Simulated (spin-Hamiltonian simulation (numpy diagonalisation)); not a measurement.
# Cr³⁺: spin levels against field

Levels of a spin Hamiltonian for Cr³⁺ with the field along z. Spin S = 3/2; g = 1.9675, 1.9708 and 1.9635 along x, y and z; D = −1190 MHz.

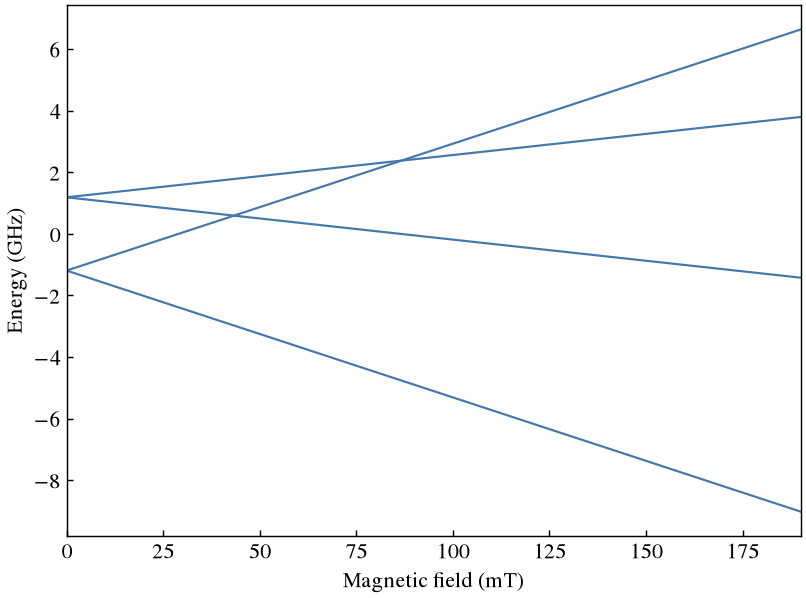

The diagram has 4 levels: 2S + 1 = 4 for the electron spin; the nucleus is left out. At zero field they fall into two groups, 2380 MHz apart. The splitting is the zero-field splitting of the electron spin. No allowed transition of 9.8 GHz occurs in this range of field. Levels 2 and 3, counted from below, cross at 43.3 mT. Levels 3 and 4, counted from below, cross at 87 mT.

Values given without a source come from calculations.
